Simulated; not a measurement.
Molecular dynamics of GeHF$_{3}$ (part 1 of 3)

The run: molecular dynamics of GeHF$_{3}$. Method and program: RKS PBE/def2-SVP.

It belongs to a series of runs on one base structure; here: dynamics from the highest image of the converged band. Figures and captions count atoms from 1; the log counts them from 0 in places.

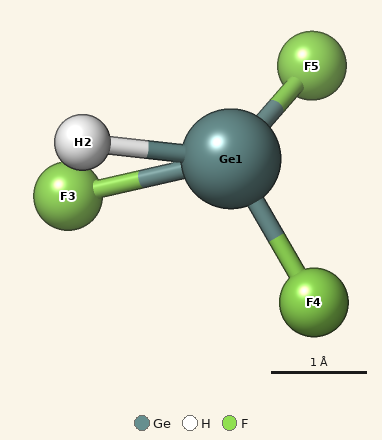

The starting structure (ball-and-stick view, seen at a tilt; atoms are numbered from 1 in the order of the input). Sticks mark near contacts.

## Key numbers

| quantity | value |
| --- | --- |
| outcome | finished |
| mean temperature over the second half | 2405 K |
| trajectory | 200 steps, 100 fs |
| ensemble | nve |
| temperature in the input | 100.0 K |
| time step | 0.5 fs |
| potential energy (last step) | −64656.9233 eV |
| mean-field energy (last step) | −64656.9233 eV |
| largest force (length of the vector) (last step) | 2.320 eV/Å |
| hardware | 1 thread of Arm Neoverse V2, 24 GiB of memory available, shared host |
| wall time | 5.6 min |
| peak memory | 0.15 GiB |

## Notes

So short a trajectory is not equilibrated.

## Input file
```yaml
crystal:
  periodic: [false, false, false]
  atoms:
    - { symbol: Ge, position_ang: [-0.206867, 0.013279, 0.346851] }
    - { symbol: H, position_ang: [0.967333, 0.008252, 1.467366] }
    - { symbol: F, position_ang: [1.750374, -0.030272, 0.315712] }
    - { symbol: F, position_ang: [-0.635201, 1.370312, -0.66608] }
    - { symbol: F, position_ang: [-0.682238, -1.361571, -0.61915] }
basis:
  gaussian: { orbitals: def2-SVP }
hamiltonian:
  xc: pbe
md:
  timestep: 0.5
  n_steps: 200
  ensemble: nve
  temperature: 100.0
  initial_velocities: maxwell_boltzmann
  seed: 11423
```

Launched with:
```bash
dft run input.yaml --threads 1 --pin off --max-ram 2048MiB --backend cpu --events-out ev --progress --plain --runs-dir out
```

## Output
```
Engine: dft, aarch64-unknown-linux-gnu
Functional definition: PBE
  parameter kappa = 0.804
  parameter beta = 0.06672455060314922
  exchange = pbe_x(kappa = kappa, mu = beta*pi^2/3)
  correlation = pbe_c(beta = beta)
853 factors; their error is unknown
mean field evaluation 1: about -64650.8450 eV, gradient 5.8e1 eV
mean field evaluation 2: about -64610.4312 eV, gradient 1.6e2 eV
mean field evaluation 4: about -64655.8033 eV, gradient 1.3e1 eV
mean field evaluation 8: about -64656.1104 eV, gradient 2.1e-1 eV
mean field evaluation 16: about -64656.0482 eV, gradient 8.9e-5 eV
mean field -64656.04823214 eV, -2376.0659470875 hartree, gradient 1.2e-5 eV, S^2 0.000000; 0 other end points of the search recorded, 0 dependent functions left out
the calculation of the forces begins
reference -64656.04825887 eV, -2376.0659480700 hartree; 30, 30 occupied and 49, 49 virtual orbitals, 853 factors
md step     0: t =     0.00 fs  T =   100.0 K  F+E_penalty+E_count = -64656.04823214 eV  E_kin = 0.038778 eV  conserved = -64656.00945414 eV  (27 SCF iters)
these checks for a lower state are left out or cut short: starts, cluster_reference, orbital_swaps, neighbouring_geometries, increment
853 factors; their error is unknown
mean field -64656.04806192 eV, -2376.0659408321 hartree, gradient 8.1e-6 eV, S^2 0.000000; 0 other end points of the search recorded, 0 dependent functions left out
the calculation of the forces begins
reference -64656.04808866 eV, -2376.0659418148 hartree; 30, 30 occupied and 49, 49 virtual orbitals, 853 factors
md step     1: t =     0.50 fs  T =    99.6 K  F+E_penalty+E_count = -64656.04806192 eV  E_kin = 0.038609 eV  conserved = -64656.00945329 eV  (31 SCF iters)
[... from here on the SCF iterations and repeated set-up lines of each step are left out, up to the last step ...]
md step     2: t =     1.00 fs  T =    97.8 K  F+E_penalty+E_count = -64656.04736988 eV  E_kin = 0.037921 eV  conserved = -64656.00944880 eV  (31 SCF iters)
md step     3: t =     1.50 fs  T =    94.9 K  F+E_penalty+E_count = -64656.04622934 eV  E_kin = 0.036788 eV  conserved = -64656.00944098 eV  (31 SCF iters)
md step     4: t =     2.00 fs  T =    91.1 K  F+E_penalty+E_count = -64656.04476412 eV  E_kin = 0.035335 eV  conserved = -64656.00942920 eV  (31 SCF iters)
md step     5: t =     2.50 fs  T =    87.0 K  F+E_penalty+E_count = -64656.04314165 eV  E_kin = 0.033724 eV  conserved = -64656.00941757 eV  (31 SCF iters)
md step     6: t =     3.00 fs  T =    82.9 K  F+E_penalty+E_count = -64656.04154533 eV  E_kin = 0.032139 eV  conserved = -64656.00940599 eV  (31 SCF iters)
md step     7: t =     3.50 fs  T =    79.3 K  F+E_penalty+E_count = -64656.04015843 eV  E_kin = 0.030762 eV  conserved = -64656.00939594 eV  (31 SCF iters)
md step     8: t =     4.00 fs  T =    76.7 K  F+E_penalty+E_count = -64656.03914048 eV  E_kin = 0.029752 eV  conserved = -64656.00938853 eV  (31 SCF iters)
md step     9: t =     4.50 fs  T =    75.4 K  F+E_penalty+E_count = -64656.03860934 eV  E_kin = 0.029225 eV  conserved = -64656.00938447 eV  (31 SCF iters)
md step    10: t =     5.00 fs  T =    75.4 K  F+E_penalty+E_count = -64656.03863039 eV  E_kin = 0.029247 eV  conserved = -64656.00938384 eV  (31 SCF iters)
md step    11: t =     5.50 fs  T =    76.9 K  F+E_penalty+E_count = -64656.03921505 eV  E_kin = 0.029829 eV  conserved = -64656.00938615 eV  (31 SCF iters)
md step    12: t =     6.00 fs  T =    79.8 K  F+E_penalty+E_count = -64656.04032903 eV  E_kin = 0.030939 eV  conserved = -64656.00939020 eV  (31 SCF iters)
md step    13: t =     6.50 fs  T =    83.8 K  F+E_penalty+E_count = -64656.04191106 eV  E_kin = 0.032515 eV  conserved = -64656.00939598 eV  (31 SCF iters)
md step    14: t =     7.00 fs  T =    88.9 K  F+E_penalty+E_count = -64656.04389018 eV  E_kin = 0.034491 eV  conserved = -64656.00939904 eV  (31 SCF iters)
md step    15: t =     7.50 fs  T =    95.0 K  F+E_penalty+E_count = -64656.04621986 eV  E_kin = 0.036821 eV  conserved = -64656.00939924 eV  (31 SCF iters)
md step    16: t =     8.00 fs  T =   101.9 K  F+E_penalty+E_count = -64656.04889691 eV  E_kin = 0.039502 eV  conserved = -64656.00939523 eV  (31 SCF iters)
md step    17: t =     8.50 fs  T =   109.9 K  F+E_penalty+E_count = -64656.05198448 eV  E_kin = 0.042598 eV  conserved = -64656.00938630 eV  (28 SCF iters)
md step    18: t =     9.00 fs  T =   119.3 K  F+E_penalty+E_count = -64656.05562726 eV  E_kin = 0.046256 eV  conserved = -64656.00937121 eV  (30 SCF iters)
md step    19: t =     9.50 fs  T =   130.8 K  F+E_penalty+E_count = -64656.06006413 eV  E_kin = 0.050714 eV  conserved = -64656.00934986 eV  (30 SCF iters)
md step    20: t =    10.00 fs  T =   145.2 K  F+E_penalty+E_count = -64656.06563363 eV  E_kin = 0.056311 eV  conserved = -64656.00932221 eV  (30 SCF iters)
md step    21: t =    10.50 fs  T =   163.7 K  F+E_penalty+E_count = -64656.07277691 eV  E_kin = 0.063489 eV  conserved = -64656.00928800 eV  (30 SCF iters)
md step    22: t =    11.00 fs  T =   187.7 K  F+E_penalty+E_count = -64656.08203983 eV  E_kin = 0.072792 eV  conserved = -64656.00924739 eV  (30 SCF iters)
md step    23: t =    11.50 fs  T =   218.9 K  F+E_penalty+E_count = -64656.09407227 eV  E_kin = 0.084872 eV  conserved = -64656.00920066 eV  (30 SCF iters)
md step    24: t =    12.00 fs  T =   259.1 K  F+E_penalty+E_count = -64656.10962536 eV  E_kin = 0.100477 eV  conserved = -64656.00914866 eV  (30 SCF iters)
md step    25: t =    12.50 fs  T =   310.6 K  F+E_penalty+E_count = -64656.12954077 eV  E_kin = 0.120447 eV  conserved = -64656.00909369 eV  (30 SCF iters)
md step    26: t =    13.00 fs  T =   375.7 K  F+E_penalty+E_count = -64656.15472053 eV  E_kin = 0.145680 eV  conserved = -64656.00904099 eV  (29 SCF iters)
md step    27: t =    13.50 fs  T =   456.6 K  F+E_penalty+E_count = -64656.18605557 eV  E_kin = 0.177054 eV  conserved = -64656.00900192 eV  (29 SCF iters)
md step    28: t =    14.00 fs  T =   555.1 K  F+E_penalty+E_count = -64656.22427053 eV  E_kin = 0.215272 eV  conserved = -64656.00899820 eV  (30 SCF iters)
md step    29: t =    14.50 fs  T =   671.9 K  F+E_penalty+E_count = -64656.26961868 eV  E_kin = 0.260549 eV  conserved = -64656.00906945 eV  (28 SCF iters)
md step    30: t =    15.00 fs  T =   804.7 K  F+E_penalty+E_count = -64656.32133583 eV  E_kin = 0.312054 eV  conserved = -64656.00928176 eV  (29 SCF iters)
md step    31: t =    15.50 fs  T =   946.5 K  F+E_penalty+E_count = -64656.37677105 eV  E_kin = 0.367050 eV  conserved = -64656.00972087 eV  (28 SCF iters)
md step    32: t =    16.00 fs  T =  1082.7 K  F+E_penalty+E_count = -64656.43030109 eV  E_kin = 0.419845 eV  conserved = -64656.01045570 eV  (28 SCF iters)
md step    33: t =    16.50 fs  T =  1189.5 K  F+E_penalty+E_count = -64656.47267324 eV  E_kin = 0.461259 eV  conserved = -64656.01141451 eV  (28 SCF iters)
md step    34: t =    17.00 fs  T =  1238.9 K  F+E_penalty+E_count = -64656.49259589 eV  E_kin = 0.480423 eV  conserved = -64656.01217241 eV  (28 SCF iters)
md step    35: t =    17.50 fs  T =  1215.8 K  F+E_penalty+E_count = -64656.48334408 eV  E_kin = 0.471463 eV  conserved = -64656.01188118 eV  (28 SCF iters)
md step    36: t =    18.00 fs  T =  1146.2 K  F+E_penalty+E_count = -64656.45440792 eV  E_kin = 0.444471 eV  conserved = -64656.00993664 eV  (28 SCF iters)
md step    37: t =    18.50 fs  T =  1109.9 K  F+E_penalty+E_count = -64656.43779702 eV  E_kin = 0.430399 eV  conserved = -64656.00739828 eV  (27 SCF iters)
md step    38: t =    19.00 fs  T =  1196.5 K  F+E_penalty+E_count = -64656.47084011 eV  E_kin = 0.463977 eV  conserved = -64656.00686342 eV  (27 SCF iters)
md step    39: t =    19.50 fs  T =  1421.6 K  F+E_penalty+E_count = -64656.56052946 eV  E_kin = 0.551258 eV  conserved = -64656.00927134 eV  (27 SCF iters)
md step    40: t =    20.00 fs  T =  1700.1 K  F+E_penalty+E_count = -64656.67165606 eV  E_kin = 0.659250 eV  conserved = -64656.01240647 eV  (27 SCF iters)
md step    41: t =    20.50 fs  T =  1916.6 K  F+E_penalty+E_count = -64656.75711651 eV  E_kin = 0.743201 eV  conserved = -64656.01391563 eV  (26 SCF iters)
md step    42: t =    21.00 fs  T =  2006.9 K  F+E_penalty+E_count = -64656.79178317 eV  E_kin = 0.778252 eV  conserved = -64656.01353071 eV  (25 SCF iters)
md step    43: t =    21.50 fs  T =  1976.5 K  F+E_penalty+E_count = -64656.77863040 eV  E_kin = 0.766441 eV  conserved = -64656.01218893 eV  (25 SCF iters)
md step    44: t =    22.00 fs  T =  1871.2 K  F+E_penalty+E_count = -64656.73636362 eV  E_kin = 0.725628 eV  conserved = -64656.01073540 eV  (26 SCF iters)
md step    45: t =    22.50 fs  T =  1746.3 K  F+E_penalty+E_count = -64656.68674876 eV  E_kin = 0.677187 eV  conserved = -64656.00956188 eV  (26 SCF iters)
md step    46: t =    23.00 fs  T =  1648.7 K  F+E_penalty+E_count = -64656.64808115 eV  E_kin = 0.639329 eV  conserved = -64656.00875244 eV  (26 SCF iters)
md step    47: t =    23.50 fs  T =  1611.8 K  F+E_penalty+E_count = -64656.63332070 eV  E_kin = 0.625038 eV  conserved = -64656.00828242 eV  (27 SCF iters)
md step    48: t =    24.00 fs  T =  1655.5 K  F+E_penalty+E_count = -64656.65009841 eV  E_kin = 0.641963 eV  conserved = -64656.00813584 eV  (26 SCF iters)
md step    49: t =    24.50 fs  T =  1785.6 K  F+E_penalty+E_count = -64656.70077358 eV  E_kin = 0.692413 eV  conserved = -64656.00836077 eV  (26 SCF iters)
md step    50: t =    25.00 fs  T =  1992.4 K  F+E_penalty+E_count = -64656.78167796 eV  E_kin = 0.772599 eV  conserved = -64656.00907887 eV  (26 SCF iters)
md step    51: t =    25.50 fs  T =  2246.1 K  F+E_penalty+E_count = -64656.88142188 eV  E_kin = 0.870982 eV  conserved = -64656.01043940 eV  (26 SCF iters)
md step    52: t =    26.00 fs  T =  2492.8 K  F+E_penalty+E_count = -64656.97910374 eV  E_kin = 0.966653 eV  conserved = -64656.01245030 eV  (25 SCF iters)
md step    53: t =    26.50 fs  T =  2657.6 K  F+E_penalty+E_count = -64657.04517019 eV  E_kin = 1.030570 eV  conserved = -64656.01459994 eV  (26 SCF iters)
md step    54: t =    27.00 fs  T =  2669.3 K  F+E_penalty+E_count = -64657.05051496 eV  E_kin = 1.035109 eV  conserved = -64656.01540625 eV  (26 SCF iters)
md step    55: t =    27.50 fs  T =  2517.2 K  F+E_penalty+E_count = -64656.98903574 eV  E_kin = 0.976104 eV  conserved = -64656.01293128 eV  (26 SCF iters)
md step    56: t =    28.00 fs  T =  2308.4 K  F+E_penalty+E_count = -64656.90289102 eV  E_kin = 0.895168 eV  conserved = -64656.00772350 eV  (26 SCF iters)
md step    57: t =    28.50 fs  T =  2228.5 K  F+E_penalty+E_count = -64656.86907715 eV  E_kin = 0.864185 eV  conserved = -64656.00489217 eV  (26 SCF iters)
md step    58: t =    29.00 fs  T =  2371.1 K  F+E_penalty+E_count = -64656.92748693 eV  E_kin = 0.919483 eV  conserved = -64656.00800364 eV  (27 SCF iters)
md step    59: t =    29.50 fs  T =  2632.7 K  F+E_penalty+E_count = -64657.03408695 eV  E_kin = 1.020903 eV  conserved = -64656.01318387 eV  (26 SCF iters)
md step    60: t =    30.00 fs  T =  2827.5 K  F+E_penalty+E_count = -64657.11192284 eV  E_kin = 1.096447 eV  conserved = -64656.01547624 eV  (25 SCF iters)
md step    61: t =    30.50 fs  T =  2854.6 K  F+E_penalty+E_count = -64657.12148129 eV  E_kin = 1.106943 eV  conserved = -64656.01453858 eV  (26 SCF iters)
md step    62: t =    31.00 fs  T =  2730.8 K  F+E_penalty+E_count = -64657.07126637 eV  E_kin = 1.058938 eV  conserved = -64656.01232860 eV  (26 SCF iters)
md step    63: t =    31.50 fs  T =  2531.6 K  F+E_penalty+E_count = -64656.99196522 eV  E_kin = 0.981693 eV  conserved = -64656.01027249 eV  (26 SCF iters)
md step    64: t =    32.00 fs  T =  2335.4 K  F+E_penalty+E_count = -64656.91447953 eV  E_kin = 0.905631 eV  conserved = -64656.00884868 eV  (25 SCF iters)
md step    65: t =    32.50 fs  T =  2200.0 K  F+E_penalty+E_count = -64656.86119342 eV  E_kin = 0.853135 eV  conserved = -64656.00805850 eV  (27 SCF iters)
md step    66: t =    33.00 fs  T =  2158.7 K  F+E_penalty+E_count = -64656.84489234 eV  E_kin = 0.837090 eV  conserved = -64656.00780199 eV  (27 SCF iters)
md step    67: t =    33.50 fs  T =  2222.2 K  F+E_penalty+E_count = -64656.86976728 eV  E_kin = 0.861724 eV  conserved = -64656.00804296 eV  (25 SCF iters)
md step    68: t =    34.00 fs  T =  2380.1 K  F+E_penalty+E_count = -64656.93182281 eV  E_kin = 0.922971 eV  conserved = -64656.00885190 eV  (26 SCF iters)
md step    69: t =    34.50 fs  T =  2598.4 K  F+E_penalty+E_count = -64657.01797309 eV  E_kin = 1.007610 eV  conserved = -64656.01036309 eV  (27 SCF iters)
md step    70: t =    35.00 fs  T =  2816.0 K  F+E_penalty+E_count = -64657.10458269 eV  E_kin = 1.091988 eV  conserved = -64656.01259507 eV  (26 SCF iters)
md step    71: t =    35.50 fs  T =  2948.6 K  F+E_penalty+E_count = -64657.15843402 eV  E_kin = 1.143417 eV  conserved = -64656.01501691 eV  (26 SCF iters)
md step    72: t =    36.00 fs  T =  2915.6 K  F+E_penalty+E_count = -64657.14658990 eV  E_kin = 1.130609 eV  conserved = -64656.01598108 eV  (26 SCF iters)
md step    73: t =    36.50 fs  T =  2704.1 K  F+E_penalty+E_count = -64657.06184256 eV  E_kin = 1.048608 eV  conserved = -64656.01323434 eV  (26 SCF iters)
md step    74: t =    37.00 fs  T =  2436.3 K  F+E_penalty+E_count = -64656.95214082 eV  E_kin = 0.944763 eV  conserved = -64656.00737803 eV  (26 SCF iters)
md step    75: t =    37.50 fs  T =  2322.4 K  F+E_penalty+E_count = -64656.90496967 eV  E_kin = 0.900594 eV  conserved = -64656.00437521 eV  (27 SCF iters)
md step    76: t =    38.00 fs  T =  2462.4 K  F+E_penalty+E_count = -64656.96298296 eV  E_kin = 0.954853 eV  conserved = -64656.00812952 eV  (26 SCF iters)
md step    77: t =    38.50 fs  T =  2730.5 K  F+E_penalty+E_count = -64657.07265497 eV  E_kin = 1.058837 eV  conserved = -64656.01381761 eV  (26 SCF iters)
md step    78: t =    39.00 fs  T =  2919.2 K  F+E_penalty+E_count = -64657.14799436 eV  E_kin = 1.132010 eV  conserved = -64656.01598432 eV  (26 SCF iters)
md step    79: t =    39.50 fs  T =  2925.7 K  F+E_penalty+E_count = -64657.14918938 eV  E_kin = 1.134525 eV  conserved = -64656.01466485 eV  (27 SCF iters)
md step    80: t =    40.00 fs  T =  2777.4 K  F+E_penalty+E_count = -64657.08918068 eV  E_kin = 1.077014 eV  conserved = -64656.01216663 eV  (26 SCF iters)
md step    81: t =    40.50 fs  T =  2559.8 K  F+E_penalty+E_count = -64657.00262196 eV  E_kin = 0.992641 eV  conserved = -64656.00998049 eV  (26 SCF iters)
md step    82: t =    41.00 fs  T =  2356.6 K  F+E_penalty+E_count = -64656.92237969 eV  E_kin = 0.913843 eV  conserved = -64656.00853621 eV  (26 SCF iters)
md step    83: t =    41.50 fs  T =  2226.5 K  F+E_penalty+E_count = -64656.87118590 eV  E_kin = 0.863394 eV  conserved = -64656.00779218 eV  (26 SCF iters)
md step    84: t =    42.00 fs  T =  2200.9 K  F+E_penalty+E_count = -64656.86108455 eV  E_kin = 0.853446 eV  conserved = -64656.00763836 eV  (26 SCF iters)
md step    85: t =    42.50 fs  T =  2286.2 K  F+E_penalty+E_count = -64656.89458108 eV  E_kin = 0.886527 eV  conserved = -64656.00805412 eV  (27 SCF iters)
md step    86: t =    43.00 fs  T =  2464.6 K  F+E_penalty+E_count = -64656.96486266 eV  E_kin = 0.955728 eV  conserved = -64656.00913509 eV  (26 SCF iters)
md step    87: t =    43.50 fs  T =  2691.3 K  F+E_penalty+E_count = -64657.05464453 eV  E_kin = 1.043633 eV  conserved = -64656.01101119 eV  (26 SCF iters)
md step    88: t =    44.00 fs  T =  2892.1 K  F+E_penalty+E_count = -64657.13506452 eV  E_kin = 1.121495 eV  conserved = -64656.01356945 eV  (27 SCF iters)
md step    89: t =    44.50 fs  T =  2973.9 K  F+E_penalty+E_count = -64657.16907930 eV  E_kin = 1.153204 eV  conserved = -64656.01587506 eV  (26 SCF iters)
md step    90: t =    45.00 fs  T =  2867.2 K  F+E_penalty+E_count = -64657.12757521 eV  E_kin = 1.111862 eV  conserved = -64656.01571365 eV  (26 SCF iters)
md step    91: t =    45.50 fs  T =  2606.4 K  F+E_penalty+E_count = -64657.02189059 eV  E_kin = 1.010704 eV  conserved = -64656.01118684 eV  (26 SCF iters)
md step    92: t =    46.00 fs  T =  2372.4 K  F+E_penalty+E_count = -64656.92522840 eV  E_kin = 0.919969 eV  conserved = -64656.00525912 eV  (26 SCF iters)
md step    93: t =    46.50 fs  T =  2370.1 K  F+E_penalty+E_count = -64656.92409127 eV  E_kin = 0.919092 eV  conserved = -64656.00499921 eV  (26 SCF iters)
md step    94: t =    47.00 fs  T =  2608.1 K  F+E_penalty+E_count = -64657.02213852 eV  E_kin = 1.011366 eV  conserved = -64656.01077208 eV  (26 SCF iters)
md step    95: t =    47.50 fs  T =  2887.9 K  F+E_penalty+E_count = -64657.13543839 eV  E_kin = 1.119854 eV  conserved = -64656.01558482 eV  (26 SCF iters)
md step    96: t =    48.00 fs  T =  3019.9 K  F+E_penalty+E_count = -64657.18707366 eV  E_kin = 1.171060 eV  conserved = -64656.01601376 eV  (26 SCF iters)
md step    97: t =    48.50 fs  T =  2960.2 K  F+E_penalty+E_count = -64657.16170068 eV  E_kin = 1.147921 eV  conserved = -64656.01377968 eV  (27 SCF iters)
md step    98: t =    49.00 fs  T =  2774.6 K  F+E_penalty+E_count = -64657.08710811 eV  E_kin = 1.075935 eV  conserved = -64656.01117325 eV  (27 SCF iters)
md step    99: t =    49.50 fs  T =  2557.4 K  F+E_penalty+E_count = -64657.00092519 eV  E_kin = 0.991709 eV  conserved = -64656.00921648 eV  (26 SCF iters)
md step   100: t =    50.00 fs  T =  2385.8 K  F+E_penalty+E_count = -64656.93321973 eV  E_kin = 0.925156 eV  conserved = -64656.00806387 eV  (27 SCF iters)
md step   101: t =    50.50 fs  T =  2307.5 K  F+E_penalty+E_count = -64656.90239573 eV  E_kin = 0.894794 eV  conserved = -64656.00760154 eV  (27 SCF iters)
md step   102: t =    51.00 fs  T =  2342.2 K  F+E_penalty+E_count = -64656.91599379 eV  E_kin = 0.908248 eV  conserved = -64656.00774562 eV  (26 SCF iters)
md step   103: t =    51.50 fs  T =  2483.7 K  F+E_penalty+E_count = -64656.97164330 eV  E_kin = 0.963111 eV  conserved = -64656.00853264 eV  (26 SCF iters)
md step   104: t =    52.00 fs  T =  2698.7 K  F+E_penalty+E_count = -64657.05661007 eV  E_kin = 1.046518 eV  conserved = -64656.01009200 eV  (27 SCF iters)
```
